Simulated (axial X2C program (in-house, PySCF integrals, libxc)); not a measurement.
## NbAl: relativistic diatomic calculation

System: NbAl, single determinant with M_S = 2 and |Λ| = 0 (not the lowest found).
Method: PBE0, spin-free X2C-1e, Nb dyall-cv3z, Al dyall-v3z (cores contracted) (axial X2C program (in-house, PySCF integrals, libxc)).

### Input file
```
{"zs": [41, 13], "q": 0, "bas": ["dyall-cv3z", "dyall-v3z"], "levels": ["PBE0", "HF", "M06"], "cc": true, "r0": 2.73, "thr": -1.0, "nmax": 90, "npts": 10, "nst": 2, "ntry": 6}
```

The line is the task of a batch: nuclear charges, charge, bases, the levels to run, a first guess of the distance and further settings. This report covers PBE0 without spin-orbit coupling. The log is that of the reference distance 2.569 Å, started from orbitals converged before.

The run was one of a batch that the task file lists, launched with:
```bash
python <driver script> task.json out
```

### Log
```
spin-free X2C-1e  PBE0
basis functions 203  fitting functions 1010  grid points 5081
iter        total energy     max residual
   1      -4061.823184058     1.16e-05
   2      -4061.823184072     7.02e-06
   3      -4061.823184077     4.45e-06
   4      -4061.823184082     4.09e-06
   5      -4061.823184084     4.04e-06
   6      -4061.823184086     1.96e-06
converged
one-electron -5828.06632223  Coulomb 1794.63538845  exact exchange -33.97894443  xc functional -104.20367311  nuclear repulsion 109.79036723
```

### The points of the curve

```
R (Å)   E (hartree)  dipole (D; origin at the first atom, positive when the second is positive)  highest filled (eV)  lowest empty (eV)
2.415  −4061.816001                                                                       −0.86                −4.71              −2.73
2.492  −4061.820263                                                                       −0.74                −4.70              −2.68
2.569  −4061.823184                                                                       −0.81                −4.71              −2.62
2.659  −4061.824960                                                                       −0.86                −4.67              −2.55
2.749  −4061.825320                                                                       −0.85                −4.62              −2.48
```

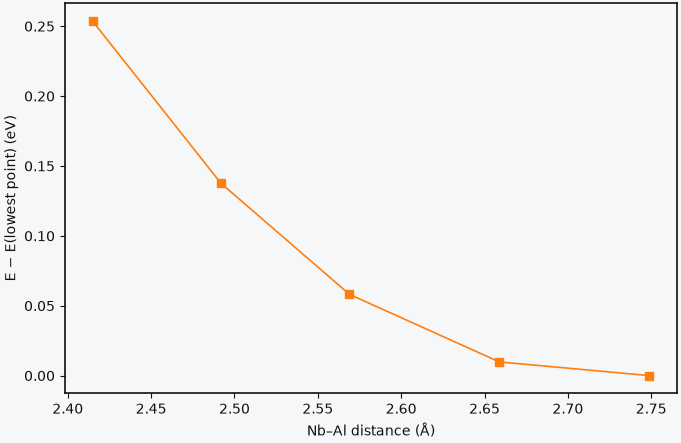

Figure 1. Energy at 5 bond lengths, for one set of occupations held fixed; the line joins the points. The lowest point is at 2.75 Å, the end of the range, so no minimum is bracketed. The lowest point lies 1.42 eV below Nb + Al.

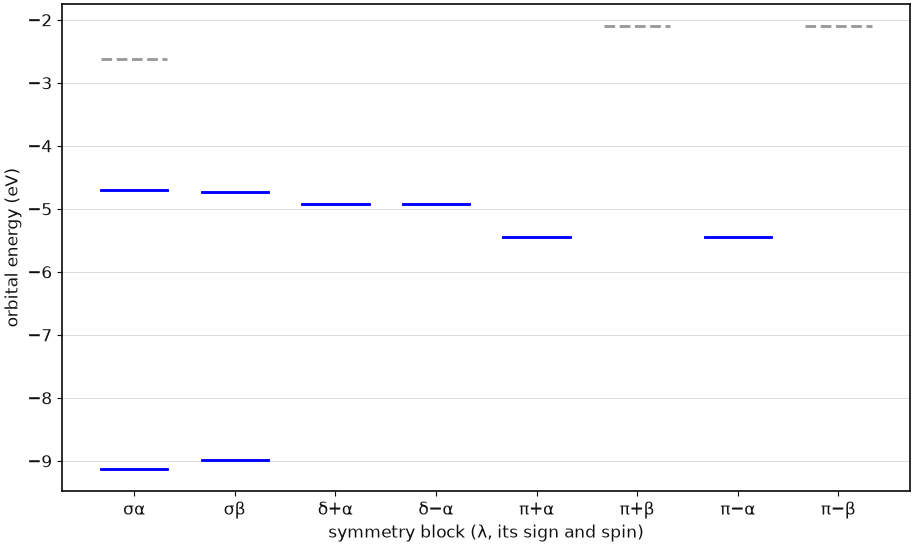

Figure 2. Orbital energies near the frontier at 2.57 Å, filled (solid) and empty (dashed); a label such as π−α means λ = −1 and α spin. The highest filled orbital (σα; 52 % Nb s, 23 % Al p) lies at −4.71 eV, the lowest empty one (σα; 62 % Nb d, 26 % Al p) at −2.62 eV.

### Key numbers

- outcome: converged
- largest ⟨S²⟩ along the curve: 6.98
- hardware: 1 thread of Intel Xeon @ 2.90GHz (Ice Lake), 64 GiB of memory available, shared host
- wall time: 4.7 s

### Remarks

⟨S²⟩ reaches 6.98 where a pure state of this multiplicity has 6.00, so the determinant is spin-contaminated. To bear in mind: 5 of the 10 points asked for were kept.
